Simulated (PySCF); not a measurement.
C5H13NSi2

```xyz
21

C     1.1027   -0.5065    3.2165
C     0.5442   -0.4974    2.1520
Si   -0.3541   -0.5026    0.5172
N    -1.7361   -1.5443    0.4584
C     0.8692   -1.1420   -0.7919
C     0.3265   -1.0385   -2.2116
C    -0.9821    1.2610    0.1842
Si    0.3683    2.5681   -0.0592
H     1.6016   -0.5075    4.1436
H    -1.5981   -2.5420    0.4663
H    -2.5503   -1.3070    1.0014
H     1.1225   -2.1818   -0.5803
H     1.8002   -0.5791   -0.7220
H     1.0350   -1.4464   -2.9320
H     0.1383    0.0008   -2.4720
H    -0.6083   -1.5867   -2.3033
H    -1.6164    1.5659    1.0161
H    -1.6244    1.2416   -0.6954
H     1.2044    2.2292   -1.2148
H     1.2061    2.6600    1.1381
H    -0.2582    3.8721   -0.3118
```

Geometry: GFN2-xTB.

All numbers below come from PBE0/pcSseg-1, SCF density, gas phase, non-relativistic in PySCF.

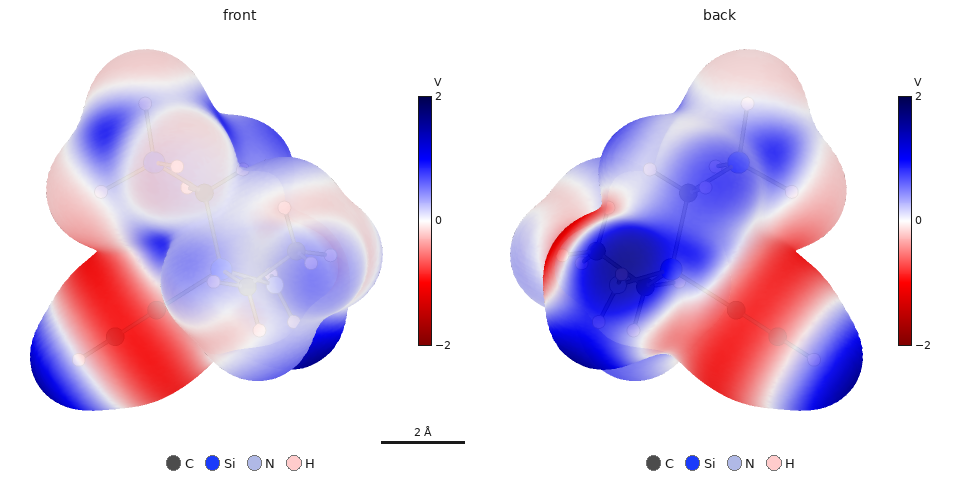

Figure 1. The molecular electrostatic potential painted on the density surface at 0.002 e/bohr³, seen from the front and from behind; the colour scale runs from red (negative) to blue (positive).

### Describe the electrostatic potential map.

The most negative region (about −1.2 V) lies over N4, the most positive (about +1.6 V) over H9, H10 and H11. N4 is a likely acceptor of a hydrogen bond.

### How polar is the molecule by this calculation?

Its dipole moment is 1.44 D.

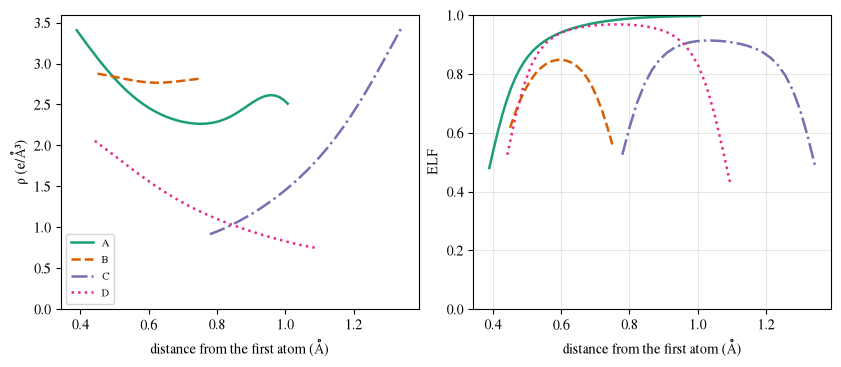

Figure 2. Electron density and electron localisation function along straight lines between neighbouring atoms. The curves leave out the atomic cores.

### Which curve belongs to which contact (C–C, C–Si, N–H and Si–N)? The first atom named is at distance zero.

Curve A: N–H (1.01 Å): ρ at the midpoint is about 2.8 e/Å³; the ELF climbs to about 1 towards the hydrogen, as it does in any bond to H; an ordinary covalent bond to hydrogen. Curve B: C–C (1.20 Å): ρ at the midpoint is about 2.8 e/Å³; the ELF peaks at about 0.85 between the atoms: a short, multiple covalent bond. Curve C: Si–N (1.73 Å): the density is about 1.1 e/Å³ at the midpoint; the ELF peaks at about 0.90 between the atoms (a shared but strongly polarised pair). Curve D: C–Si (1.87 Å): ρ at the midpoint is about 0.91 e/Å³; the ELF peaks at about 0.95 between the atoms; a covalent bond.

The PBE0/pcSseg-1 NMR shielding run behind this (21 atoms in its input) took 1.8 min on one thread of Arm Neoverse N1, with a peak memory of 0.92 GiB. The host was shared with other jobs, which can slow a run.
